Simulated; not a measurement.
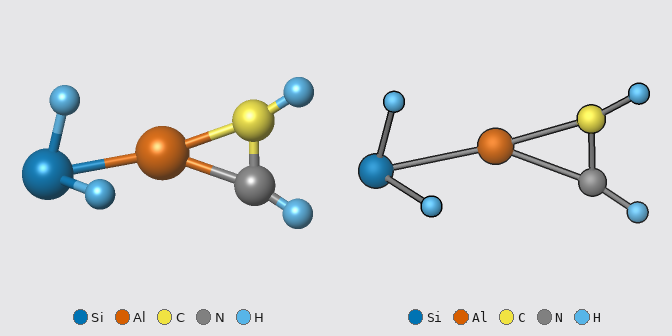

Both panels show the same species.

> Which formula does it have?

CH4AlNSi, 8 atoms: 1 carbon, 4 hydrogen, 1 aluminium, 1 nitrogen and 1 silicon.

> What is the point group of this geometry?

C1.

> How many atoms are distinct by symmetry?

8: 1 Si, 1 Al, 1 C, 1 N, 1 H, 1 H, 1 H, 1 H.

> Count the bonded pairs by element.

2 Si–H, 1 Al–Si, 1 C–Al, 1 N–H, 1 C–H, 1 C–N, 1 Al–N. Sticks follow a distance rule.

More results for the same structure follow; atom numbers are the same in all pictures, views and colours differ. The geometry was computed by an optimisation with PBE0-D4/def2-TZVP. No frequency run is at hand to confirm it as a minimum.

Shape

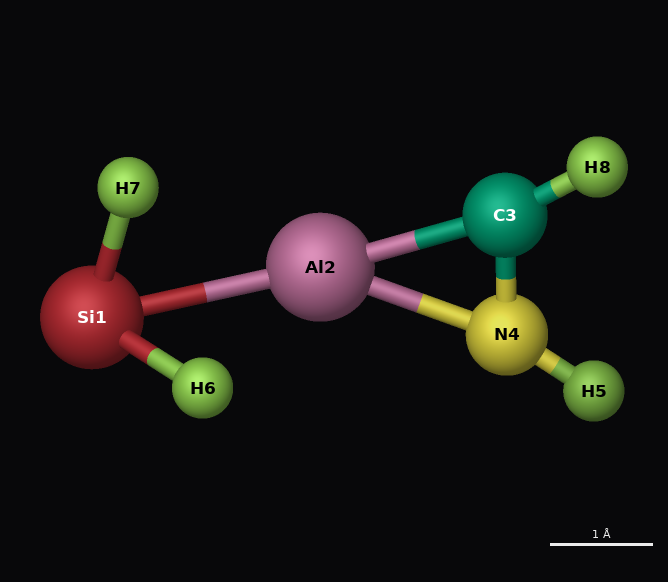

No frequency run is at hand to confirm it as a minimum.

> What is the geometry at C3?

C3 has 3 neighbours (Al2 at 1.96, N4 at 1.29, H8 at 1.09 Å); the arrangement is T-shaped.

> What is the geometry at Si1?

Si1 has 3 neighbours (Al2 at 2.30, H6 at 1.60, H7 at 1.56 Å); the arrangement is trigonal pyramidal.

> How are the neighbours of atom 4 arranged?

N4 has 3 neighbours (Al2 at 1.95, C3 at 1.29, H5 at 1.02 Å); the arrangement is T-shaped.

> What is the dihedral angle Si1–Al2–N4–C3?

145° in size, that is anticlinal.

Electronic properties

No frequency run is at hand to confirm it as a minimum. Method: RKS PBE-D4/def2-TZVPP.

> Estimate the dispersion correction.

−16.2 kJ/mol.

Charges

The questions are on Mulliken charges. No frequency run is at hand to confirm it as a minimum. Method: RKS PBE0-D4/def2-TZVP.

> Which atom carries the highest charge (most positive or least negative)?

Al2 (0.31 e).

> And the lowest?

Si1 (−0.27 e).

List the Mulliken charges.

```json
{"atom": "Si1", "value (e)": "−0.27"}
{"atom": "Al2", "value (e)": "0.31"}
{"atom": "C3", "value (e)": "−0.17"}
{"atom": "N4", "value (e)": "−0.24"}
{"atom": "H5", "value (e)": "0.22"}
{"atom": "H6", "value (e)": "0.00"}
{"atom": "H7", "value (e)": "0.00"}
{"atom": "H8", "value (e)": "0.14"}
```

Dipole moment

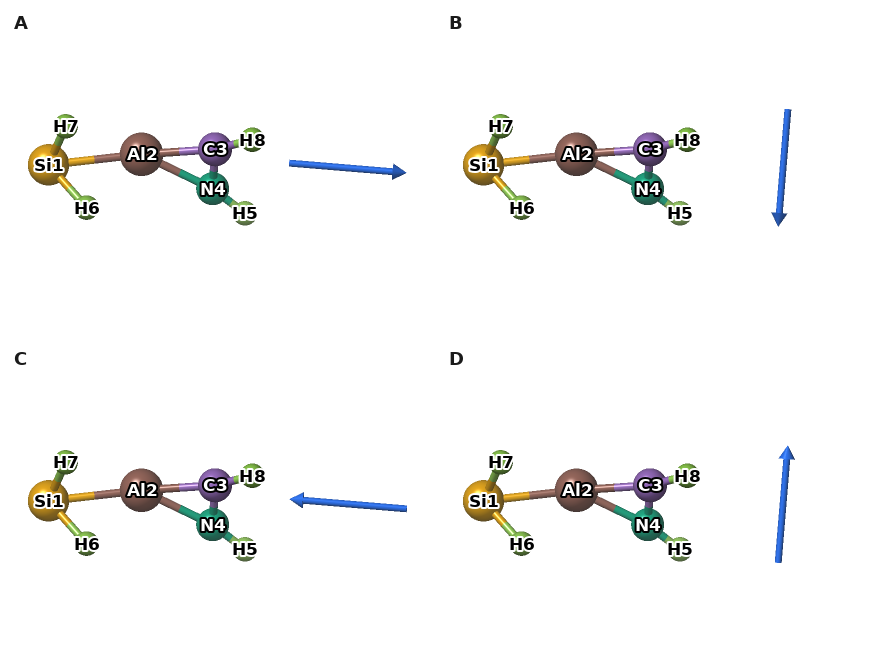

The same molecule four times, each with an arrow. No frequency run is at hand to confirm it as a minimum. Method: RKS PBE0-D4/def2-TZVP.

> Which arrow points along the dipole moment, from the negative to the positive end?

A. The dipole moment is 5.88 D; it points from the side of Si1 to the side of H5, H8 (the outermost atoms at the two ends).

Mulliken values depend strongly on the basis set and can even reverse the polarity of a bond.

Wall time of the runs with 8 atoms in the input: PBE-D4/def2-TZVPP, 1.9 s; PBE0-D4/def2-TZVP, 72 s. They ran on 2 threads of Arm Neoverse V2. Launch command: `dft run in.yaml --threads 2 --pin off --events-out ev --progress --plain --max-ram 4352MiB`. Each time covers all that its run computed. The hosts were shared, so the times are rough. The program was a development build.
